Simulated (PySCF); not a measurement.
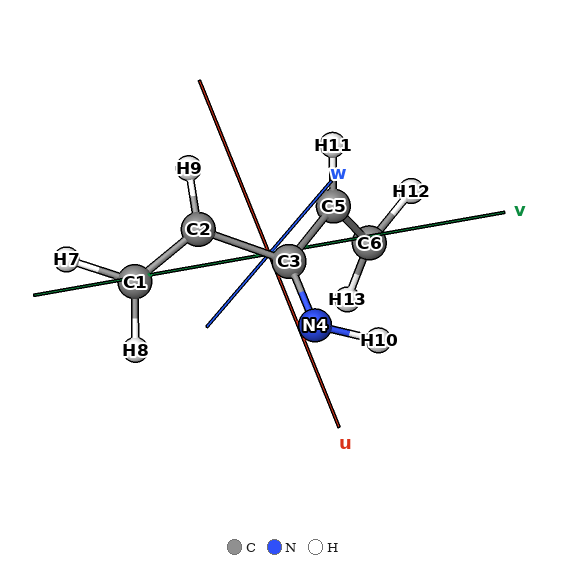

The lines u, v and w are the principal axes of the static dipole polarisability. Geometry: a frame of a GFN2-xTB molecular-dynamics simulation, not a minimum. Method: PBE0/def2-SVPD (PySCF 2.14.0).

Along which axis is the molecule most polarisable, and along which least?

Most along v (close to the long direction C1···C6), least along w.

Give the three principal values.

u 64.7, v 95.0, w 52.0 bohr³; mean 70.6, anisotropy 38.3 bohr³.

The TDDFT PBE0/def2-SVPD run behind this (13 atoms in its input) took 40 s of wall time on one thread (processor not recorded).
